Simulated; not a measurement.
## AlSiH₇O₂: geometry relaxation

The run: geometry relaxation of AlSiH₇O₂. Method and program: RKS B3LYP-D4/def2-SVP.

The input holds or restrains some coordinates. It belongs to a series of runs on one base structure; here: pulled along the bonds that form and break, towards end B. Figures and captions count atoms from 1; the log counts them from 0 in places.

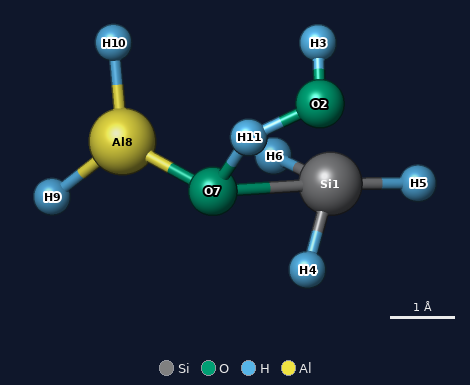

Figure 1. The input geometry (ball-and-stick view, seen at a tilt; atoms are numbered from 1 in the order of the input). Sticks mark near contacts. Bond lengths as drawn: Al–H 1.56 Å, Al–O 1.78 Å, H–O 1.01 to 1.27 Å, H–Si 1.46 Å and O–Si 1.98 Å.

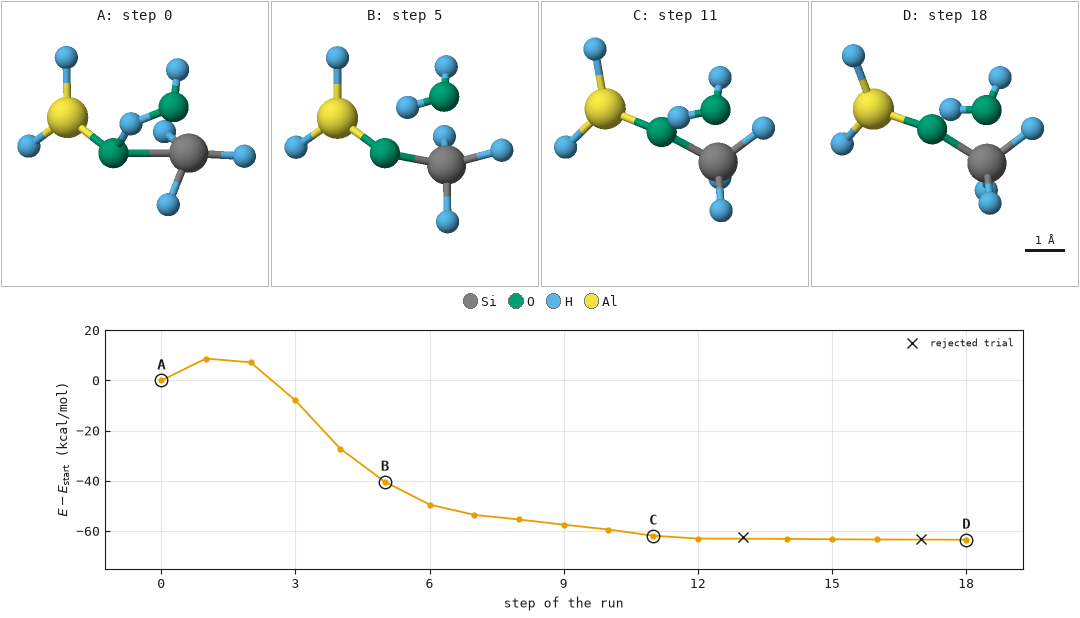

Figure 2. Frames of the restrained relaxation (ball-and-stick view, seen at a tilt) above the curves, on which the letters mark them (the first geometry is step 0 here and step 1 in the log).

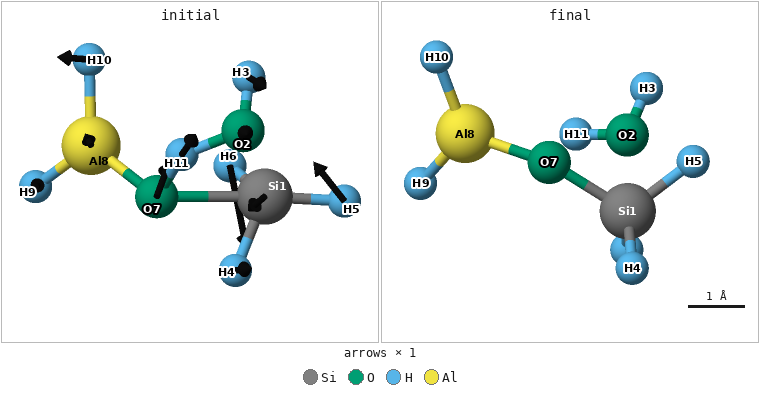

Figure 3. Before (left) and after (right) the restrained relaxation, at one scale (ball-and-stick view, seen at a tilt). The black arrows give the displacements, at true length. H6 moves most after the best rigid fit: 1.64 Å. Largest moves by element: H 1.64 Å, O 0.89 Å, Si 0.57 Å, Al 0.33 Å. Among the contacts that change: O7–H11 1.268 → 2.208 Å, Si1–O7 1.980 → 1.677 Å, O2–H11 1.246 → 0.986 Å, O7–Al8 1.780 → 1.707 Å. Among the angles that change: H5–Si1–O7 176.6° → 110.9°, H4–Si1–O7 67.2° → 111.4°, H6–Si1–O7 72.8° → 107.1°. Over 18 geometry steps the energy falls by 63.4 kcal/mol. Largest force component: 3.2 eV/Å at the start, 0.79 eV/Å at the end. The line search rejected the trial steps at points 13, 17 (counted from 0) and went back. (Atoms are counted from 1 in the order of the input.)

These pictures come from the run below.

**The input**
```yaml
crystal:
  periodic: [false, false, false]
  atoms:
    - { symbol: Si, position_ang: [0.0, 0.0, 0.0] }
    - { symbol: O, position_ang: [0.0, 0.0, 2.03] }
    - { symbol: H, position_ang: [-0.9095, -0.2814, 2.3671] }
    - { symbol: H, position_ang: [1.3768, 0.0, -0.4862] }
    - { symbol: H, position_ang: [-0.6877, 1.1914, -0.4862] }
    - { symbol: H, position_ang: [-0.6877, -1.1914, -0.4862] }
    - { symbol: O, position_ang: [1.0334, -1.5693, 0.6243] }
    - { symbol: Al, position_ang: [0.4294, -3.2434, 0.654] }
    - { symbol: H, position_ang: [1.0262, -4.3053, -0.3206] }
    - { symbol: H, position_ang: [-0.6967, -3.6487, 1.6546] }
    - { symbol: H, position_ang: [0.6597, -1.0018, 1.6945] }
basis:
  gaussian: { orbitals: def2-SVP }
hamiltonian:
  xc: b3lyp
  dispersion: d4
relax:
  f_tol: 0.15
  max_steps: 25
  restrain:
    - { distance: [0, 6], at: 1.68, k: 30.0 }
    - { distance: [10, 1], at: 1.01, k: 30.0 }
    - { distance: [0, 1], at: 2.88, k: 30.0 }
    - { distance: [10, 6], at: 2.21, k: 30.0 }
```

Run as:
```bash
dft run input.yaml --threads 2 --pin off --max-ram 3072MiB --backend cpu --events-out ev --progress --plain --runs-dir out
```

**Output**
```
The last accepted step is kept in [file] (removed where the run ends without a failure and the disk answers)
Engine: dft, aarch64-unknown-linux-gnu
Functional definition: B3LYP
  parameter a0 = 0.2
  parameter ax = 0.72
  parameter ac = 0.81
  exchange = (1 - a0 - ax)*slater_x + ax*b88_x + a0*exact_x
  correlation = (1 - ac)*vwn_rpa_c + ac*lyp_c
1005 factors; integrals over basis functions are off by at most 4.1e-4 eV
mean field evaluation 1: about -18667.1031 eV, gradient 6.6e1 eV
mean field evaluation 2: about -18620.1676 eV, gradient 1.6e2 eV
mean field evaluation 4: about -18674.7396 eV, gradient 1.7e1 eV
mean field evaluation 8: about -18675.2666 eV, gradient 3.9e-1 eV
mean field evaluation 16: about -18675.2669 eV, gradient 2.5e-5 eV
mean field -18675.26692376 eV, -686.3034008977 hartree, gradient 2.5e-5 eV, S^2 0.000000; 0 other end points of the search recorded, 0 dependent functions left out
the calculation of the forces begins
reference -18675.26721058 eV, -686.3034114380 hartree; 25, 25 occupied and 74, 74 virtual orbitals, 1005 factors
relax step   1: F+E_penalty+E_count = -18675.60852460 eV  Δ(F+E_penalty+E_count) = +0.000e0 eV  max|allowed force component| = 3.191e0 eV/Å  E_restraint = 26.33885217 eV  max|allowed force component, restraints' pulls added| = 2.481e1 eV/Å  Δτ_max = 0.0000 Å  (25 SCF iters, accepted)
  distance Si 0 - O 6 = 1.9800 Å
  distance H 10 - O 1 = 1.2455 Å
  distance Si 0 - O 1 = 2.0300 Å
  distance H 10 - O 6 = 1.2677 Å
these checks for a lower state are left out or cut short: starts, cluster_reference, orbital_swaps, neighbouring_geometries, increment
1005 factors; integrals over basis functions are off by at most 4.3e-4 eV
mean field -18674.89144234 eV, -686.2896022101 hartree, gradient 2.5e-5 eV, S^2 0.000000; 0 other end points of the search recorded, 0 dependent functions left out
[... from here on the field's lines of each further geometry are left out, up to the last ...]
relax step   2: F+E_penalty+E_count = -18675.22958318 eV  Δ(F+E_penalty+E_count) = +3.789e-1 eV  max|allowed force component| = 2.504e0 eV/Å  E_restraint = 11.14288569 eV  max|allowed force component, restraints' pulls added| = 1.742e1 eV/Å  Δτ_max = 0.1948 Å  (28 SCF iters, accepted)
relax step   3: F+E_penalty+E_count = -18675.29555476 eV  Δ(F+E_penalty+E_count) = -6.597e-2 eV  max|allowed force component| = 2.357e0 eV/Å  E_restraint = 3.16360941 eV  max|allowed force component, restraints' pulls added| = 8.427e0 eV/Å  Δτ_max = 0.1948 Å  (28 SCF iters, accepted)
relax step   4: F+E_penalty+E_count = -18675.95417114 eV  Δ(F+E_penalty+E_count) = -6.586e-1 eV  max|allowed force component| = 1.925e0 eV/Å  E_restraint = 0.13812629 eV  max|allowed force component, restraints' pulls added| = 1.385e0 eV/Å  Δτ_max = 0.1975 Å  (27 SCF iters, accepted)
relax step   5: F+E_penalty+E_count = -18676.78436630 eV  Δ(F+E_penalty+E_count) = -8.302e-1 eV  max|allowed force component| = 1.178e0 eV/Å  E_restraint = 0.01755272 eV  max|allowed force component, restraints' pulls added| = 9.273e-1 eV/Å  Δτ_max = 0.1948 Å  (28 SCF iters, accepted)
relax step   6: F+E_penalty+E_count = -18677.35844263 eV  Δ(F+E_penalty+E_count) = -5.741e-1 eV  max|allowed force component| = 9.427e-1 eV/Å  E_restraint = 0.00752941 eV  max|allowed force component, restraints' pulls added| = 6.867e-1 eV/Å  Δτ_max = 0.1951 Å  (28 SCF iters, accepted)
relax step   7: F+E_penalty+E_count = -18677.75210848 eV  Δ(F+E_penalty+E_count) = -3.937e-1 eV  max|allowed force component| = 7.504e-1 eV/Å  E_restraint = 0.01109944 eV  max|allowed force component, restraints' pulls added| = 4.339e-1 eV/Å  Δτ_max = 0.2000 Å  (27 SCF iters, accepted)
relax step   8: F+E_penalty+E_count = -18677.92992357 eV  Δ(F+E_penalty+E_count) = -1.778e-1 eV  max|allowed force component| = 7.716e-1 eV/Å  E_restraint = 0.01593594 eV  max|allowed force component, restraints' pulls added| = 2.405e-1 eV/Å  Δτ_max = 0.1949 Å  (24 SCF iters, accepted)
relax step   9: F+E_penalty+E_count = -18678.01013966 eV  Δ(F+E_penalty+E_count) = -8.022e-2 eV  max|allowed force component| = 6.900e-1 eV/Å  E_restraint = 0.01962023 eV  max|allowed force component, restraints' pulls added| = 2.482e-1 eV/Å  Δτ_max = 0.2000 Å  (26 SCF iters, accepted)
relax step  10: F+E_penalty+E_count = -18678.09943232 eV  Δ(F+E_penalty+E_count) = -8.929e-2 eV  max|allowed force component| = 6.084e-1 eV/Å  E_restraint = 0.03189267 eV  max|allowed force component, restraints' pulls added| = 6.269e-1 eV/Å  Δτ_max = 0.1951 Å  (26 SCF iters, accepted)
relax step  11: F+E_penalty+E_count = -18678.18325788 eV  Δ(F+E_penalty+E_count) = -8.383e-2 eV  max|allowed force component| = 8.000e-1 eV/Å  E_restraint = 0.01977609 eV  max|allowed force component, restraints' pulls added| = 5.181e-1 eV/Å  Δτ_max = 0.1951 Å  (26 SCF iters, accepted)
relax step  12: F+E_penalty+E_count = -18678.29029999 eV  Δ(F+E_penalty+E_count) = -1.070e-1 eV  max|allowed force component| = 7.477e-1 eV/Å  E_restraint = 0.01057802 eV  max|allowed force component, restraints' pulls added| = 2.247e-1 eV/Å  Δτ_max = 0.2000 Å  (26 SCF iters, accepted)
relax step  13: F+E_penalty+E_count = -18678.33958032 eV  Δ(F+E_penalty+E_count) = -4.928e-2 eV  max|allowed force component| = 6.774e-1 eV/Å  E_restraint = 0.01072496 eV  max|allowed force component, restraints' pulls added| = 6.824e-2 eV/Å  Δτ_max = 0.2000 Å  (26 SCF iters, accepted)
relax step  14: F+E_penalty+E_count = -18678.31870613 eV  Δ(F+E_penalty+E_count) = +2.087e-2 eV  max|allowed force component| = 1.292e0 eV/Å  E_restraint = 0.00364195 eV  max|allowed force component, restraints' pulls added| = 1.109e0 eV/Å  Δτ_max = 0.1974 Å  (26 SCF iters, rejected (line search))
relax step  15: F+E_penalty+E_count = -18678.34471935 eV  Δ(F+E_penalty+E_count) = -5.139e-3 eV  max|allowed force component| = 7.901e-1 eV/Å  E_restraint = 0.00996304 eV  max|allowed force component, restraints' pulls added| = 3.010e-1 eV/Å  Δτ_max = 0.0959 Å  (23 SCF iters, accepted)
relax step  16: F+E_penalty+E_count = -18678.35139781 eV  Δ(F+E_penalty+E_count) = -6.678e-3 eV  max|allowed force component| = 7.529e-1 eV/Å  E_restraint = 0.01006846 eV  max|allowed force component, restraints' pulls added| = 1.119e-1 eV/Å  Δτ_max = 0.1000 Å  (23 SCF iters, accepted)
relax step  17: F+E_penalty+E_count = -18678.35542905 eV  Δ(F+E_penalty+E_count) = -4.031e-3 eV  max|allowed force component| = 7.841e-1 eV/Å  E_restraint = 0.00921914 eV  max|allowed force component, restraints' pulls added| = 1.361e-1 eV/Å  Δτ_max = 0.1463 Å  (23 SCF iters, accepted)
relax step  18: F+E_penalty+E_count = -18678.34457452 eV  Δ(F+E_penalty+E_count) = +1.085e-2 eV  max|allowed force component| = 9.542e-1 eV/Å  E_restraint = 0.00670347 eV  max|allowed force component, restraints' pulls added| = 4.097e-1 eV/Å  Δτ_max = 0.1923 Å  (26 SCF iters, rejected (line search))
the calculation of the forces begins
reference -18678.04913664 eV, -686.4056453351 hartree; 25, 25 occupied and 74, 74 virtual orbitals, 1006 factors
relax step  19: F+E_penalty+E_count = -18678.35975082 eV  Δ(F+E_penalty+E_count) = -4.322e-3 eV  max|allowed force component| = 7.854e-1 eV/Å  E_restraint = 0.00923403 eV  max|allowed force component, restraints' pulls added| = 1.268e-1 eV/Å  Δτ_max = 0.0938 Å  (23 SCF iters, accepted)
  distance Si 0 - O 6 = 1.6769 Å
  distance H 10 - O 1 = 0.9859 Å
  distance Si 0 - O 1 = 2.8848 Å
  distance H 10 - O 6 = 2.2081 Å
1006 factors; integrals over basis functions are off by at most 7.1e-4 eV
mean field -18678.04884219 eV, -686.4056345142 hartree, gradient 2.6e-5 eV, S^2 0.000000; 1 other end points of the search recorded, 0 dependent functions left out
the calculation of the forces begins
reference -18678.04913664 eV, -686.4056453351 hartree; 25, 25 occupied and 74, 74 virtual orbitals, 1006 factors
Total energy: -18678.36004527 eV, -686.4170710165 hartree
Atom 0 at     0.098948    -0.374841    -0.419588 Å, force     0.004240    -0.124825    -0.089431 eV/Å
Atom 1 at     0.338263     0.332204     2.366974 Å, force     0.175139    -0.785384     0.096957 eV/Å
Atom 2 at    -0.604085     0.269102     2.583621 Å, force     0.058834     0.010557    -0.014818 eV/Å
Atom 3 at     1.340224     0.425415    -0.276973 Å, force     0.000230     0.001458     0.000210 eV/Å
Atom 4 at    -1.118476     0.406073    -0.072036 Å, force     0.001045     0.000065    -0.002495 eV/Å
Atom 5 at    -0.032011    -0.770321    -1.859110 Å, force     0.001225     0.001482     0.000784 eV/Å
Atom 6 at     0.176116    -1.790552     0.475858 Å, force    -0.001836     0.111187     0.015552 eV/Å
Atom 7 at     0.229687    -3.488419     0.647976 Å, force     0.006033    -0.100604     0.019115 eV/Å
Atom 8 at     0.770154    -4.383379    -0.544747 Å, force    -0.048832     0.056456     0.072605 eV/Å
Atom 9 at    -0.256934    -4.060045     2.047342 Å, force     0.049763     0.045813    -0.104455 eV/Å
Atom 10 at     0.602014    -0.615135     2.295984 Å, force    -0.245843     0.783796     0.005975 eV/Å
Dipole moment:    -0.199453    -0.315177     0.076371 e Å
```

**Trajectory as extended XYZ (Å, eV, eV/Å), 10 of the 19 frames kept, from step=1 to step=19**
```
11
Properties=species:S:1:pos:R:3:forces:R:3 step=1 energy=-18675.60852
Si    0.0000    0.0000    0.0000    1.4324  -1.3260   0.8362
O     0.0000    0.0000    2.0300   -1.6940  -0.3606  -1.4384
H    -0.9095   -0.2814    2.3671    1.5310   0.5492  -0.4867
H     1.3768    0.0000   -0.4862    0.2729   1.6294  -0.7675
H    -0.6877    1.1914   -0.4862   -0.6893   0.8025   0.5311
H    -0.6877   -1.1914   -0.4862   -1.6671   0.3093  -0.7610
O     1.0334   -1.5693    0.6243   -0.1490  -2.3995   3.1915
Al    0.4294   -3.2434    0.6540    0.7291   1.1150  -0.2351
H     1.0262   -4.3053   -0.3206    0.1486  -0.1315  -0.2030
H    -0.6967   -3.6487    1.6546   -0.3041   0.0270   0.2961
H     0.6597   -1.0018    1.6945    0.3895  -0.2150  -0.9630
11
Properties=species:S:1:pos:R:3:forces:R:3 step=3 energy=-18675.29556
Si    0.1053   -0.1467   -0.2544    0.3155  -0.3897   1.0507
O     0.0263   -0.0212    2.3164   -0.5523  -0.0165  -0.9048
H    -0.9167   -0.2903    2.3856    0.7547  -0.0789   0.1281
H     1.4414    0.0539   -0.5439    1.9621   1.8874  -1.6252
H    -0.6866    1.1802   -0.4609    0.2451  -0.6090   0.8014
H    -0.7619   -1.2135   -0.5371   -2.3572  -0.4263  -1.4219
O     1.0226   -1.6123    0.3544   -0.7258  -0.9540   2.1306
Al    0.4421   -3.2356    0.6401    0.3886   0.5319  -0.5091
H     1.0310   -4.3137   -0.3257    0.1653  -0.2784  -0.0497
H    -0.7005   -3.6432    1.6604   -0.0095   0.2096   0.1654
H     0.5408   -0.8076    2.0105   -0.1865   0.1240   0.2344
11
Properties=species:S:1:pos:R:3:forces:R:3 step=5 energy=-18676.78437
Si    0.2107   -0.2968   -0.3671    0.0535  -0.0844   0.0618
O    -0.0298    0.0595    2.4761    0.1038  -0.8808  -0.4808
H    -0.9365   -0.3050    2.4362    0.4697   0.1163   0.1390
H     1.5329    0.2377   -0.8025   -0.2236   0.1649  -0.8847
H    -0.5982    1.0221   -0.3140    0.3586  -0.5451   0.8360
H    -0.9548   -1.1622   -0.8029    0.0629   0.3015  -0.9273
O     0.9590   -1.6420    0.3640   -0.4490   0.1655   1.1784
Al    0.4259   -3.2664    0.5908    0.0009   0.0635  -0.0773
H     1.0675   -4.3599   -0.3319    0.0858  -0.1198  -0.0237
H    -0.6830   -3.6101    1.6766    0.0764   0.1096   0.0098
H     0.5502   -0.7268    2.3200   -0.5390   0.7087   0.1690
11
Properties=species:S:1:pos:R:3:forces:R:3 step=7 energy=-18677.75211
Si    0.2317   -0.3414   -0.3986   -0.0896   0.2428  -0.2988
O    -0.0657    0.0902    2.4464    0.7152  -0.6332   0.3199
H    -0.9317   -0.3349    2.4655   -0.1098  -0.0756   0.0654
H     1.4275    0.2251   -1.0981   -0.2129  -0.1861  -0.3234
H    -0.5072    0.9026    0.0287    0.2474  -0.4339   0.3611
H    -0.8731   -1.0386   -1.1604    0.3251   0.1237  -0.3881
O     0.8667   -1.6235    0.4884   -0.3434   0.0936   0.2693
Al    0.4201   -3.2836    0.6227    0.0254   0.1317  -0.0038
H     1.1057   -4.3634   -0.3023    0.0228   0.0274   0.0459
H    -0.6918   -3.6101    1.7013    0.0352  -0.0408   0.0225
H     0.5616   -0.6724    2.4516   -0.6154   0.7504  -0.0699
11
Properties=species:S:1:pos:R:3:forces:R:3 step=9 energy=-18678.01014
Si    0.1983   -0.3374   -0.4315   -0.1651  -0.0753  -0.5666
O    -0.0118    0.1509    2.4228    0.5497  -0.4667   0.6900
H    -0.8457   -0.3232    2.5560    0.0468   0.0332  -0.0161
H     1.4024    0.2450   -1.0946    0.0169  -0.0123   0.1054
H    -0.5950    0.7523    0.1836    0.0542  -0.0897  -0.0408
H    -0.6973   -0.9229   -1.4939    0.1321   0.0379  -0.0436
O     0.6586   -1.6422    0.5145   -0.1540   0.1341  -0.1199
Al    0.3477   -3.3188    0.6477    0.0614  -0.1154   0.0794
H     1.1497   -4.3392   -0.2495   -0.0107   0.0045   0.0001
H    -0.7151   -3.7413    1.7401    0.0095  -0.0238   0.0111
H     0.6522   -0.5730    2.4500   -0.5407   0.5736  -0.0990
11
Properties=species:S:1:pos:R:3:forces:R:3 step=11 energy=-18678.18326
Si    0.1044   -0.3450   -0.4222    0.3084  -0.0267  -0.6018
O     0.1920    0.2554    2.4181    0.4490  -0.8000   0.3293
H    -0.6878   -0.1522    2.5062    0.2641   0.1570  -0.0445
H     1.4157    0.3611   -0.7459   -0.5181  -0.2331   0.2520
H    -0.8918    0.6093    0.1399    0.0337  -0.1710  -0.0990
H    -0.4830   -0.8473   -1.7427    0.2405   0.1357   0.3905
O     0.4036   -1.7085    0.5173   -0.2979   0.2177  -0.3159
Al    0.2525   -3.4081    0.6457    0.1702  -0.0925   0.2193
H     1.1761   -4.3439   -0.2354   -0.0989   0.0375  -0.0200
H    -0.7130   -3.9305    1.7909    0.0172   0.0044  -0.0969
H     0.7751   -0.5402    2.3734   -0.5682   0.7708  -0.0130
11
Properties=species:S:1:pos:R:3:forces:R:3 step=13 energy=-18678.33958
Si    0.0621   -0.3588   -0.4072   -0.0042  -0.1437  -0.1562
O     0.3722    0.3160    2.3804    0.3484  -0.6542   0.0234
H    -0.5571    0.0704    2.4962    0.0257   0.0154   0.0264
H     1.3102    0.4495   -0.3704   -0.0355  -0.0477   0.0431
H    -1.1276    0.4336   -0.0019   -0.0161   0.0217  -0.0018
H    -0.1646   -0.7910   -1.8259    0.0216   0.0333   0.0178
O     0.1840   -1.7616    0.5033    0.0173   0.1294  -0.0447
Al    0.2109   -3.4613    0.6709    0.0101  -0.0481   0.0138
H     1.0583   -4.3288   -0.3411   -0.0200   0.0076  -0.0016
H    -0.6035   -4.0564    1.8870    0.0245   0.0089  -0.0022
H     0.7989   -0.5615    2.2538   -0.3718   0.6774   0.0819
11
Properties=species:S:1:pos:R:3:forces:R:3 step=15 energy=-18678.34472
Si    0.0606   -0.3671   -0.4154    0.0202  -0.0967  -0.1269
O     0.3766    0.3326    2.3649    0.0257  -0.7901   0.1096
H    -0.5520    0.1250    2.5749    0.3010   0.0933  -0.0641
H     1.3088    0.4370   -0.3350   -0.0372  -0.0287   0.0121
H    -1.1396    0.4235   -0.0318    0.0053  -0.0097  -0.0030
H    -0.1280   -0.7804   -1.8461    0.0121   0.0096   0.0410
O     0.1729   -1.7736    0.4908    0.0125   0.0742  -0.0269
Al    0.2204   -3.4736    0.6681   -0.0444   0.0179  -0.0282
H     1.0224   -4.3431   -0.3785   -0.0049   0.0071   0.0119
H    -0.5582   -4.0637    1.9097    0.0420   0.0040   0.0080
H     0.7601   -0.5665    2.2438   -0.3323   0.7191   0.0665
11
Properties=species:S:1:pos:R:3:forces:R:3 step=17 energy=-18678.35543
Si    0.0886   -0.3741   -0.4192   -0.0094  -0.1225  -0.0905
O     0.3453    0.3358    2.3658    0.3190  -0.7771   0.0603
H    -0.5902    0.2242    2.5841   -0.0384   0.0037   0.0076
H     1.3289    0.4295   -0.2880    0.0078  -0.0007   0.0006
H    -1.1257    0.4081   -0.0643   -0.0012  -0.0031  -0.0046
H    -0.0530   -0.7749   -1.8562    0.0044   0.0033   0.0022
O     0.1737   -1.7869    0.4800    0.0276   0.1150   0.0190
Al    0.2351   -3.4840    0.6588   -0.0627  -0.0985  -0.0561
H     0.8343   -4.3715   -0.5137   -0.0365   0.0623   0.1071
H    -0.3461   -4.0589    2.0184    0.0825   0.0335  -0.0743
H     0.6528   -0.5971    2.2796   -0.2932   0.7841   0.0287
11
Properties=species:S:1:pos:R:3:forces:R:3 step=19 energy=-18678.35975
Si    0.0989   -0.3748   -0.4196    0.0042  -0.1248  -0.0894
O     0.3383    0.3322    2.3670    0.1751  -0.7854   0.0970
H    -0.6041    0.2691    2.5836    0.0588   0.0106  -0.0148
H     1.3402    0.4254   -0.2770    0.0002   0.0015   0.0002
H    -1.1185    0.4061   -0.0720    0.0010   0.0001  -0.0025
H    -0.0320   -0.7703   -1.8591    0.0012   0.0015   0.0008
O     0.1761   -1.7906    0.4759   -0.0018   0.1112   0.0156
Al    0.2297   -3.4884    0.6480    0.0060  -0.1006   0.0191
H     0.7702   -4.3834   -0.5447   -0.0488   0.0565   0.0726
H    -0.2569   -4.0600    2.0473    0.0498   0.0458  -0.1045
H     0.6020   -0.6151    2.2960   -0.2458   0.7838   0.0060
```

**Results in brief**

- outcome: converged under the restraints of the input
- total energy: −18678.3600 eV
- mean-field energy: −18678.0491 eV
- largest force (length of the vector) at the end, held atoms and coordinates included: 0.821 eV/Å
- hardware: 2 threads of Arm Neoverse V2, 24 GiB of memory available, shared host
- wall time: 37 s (CPU time 72 s)
- peak memory: 0.2 GiB
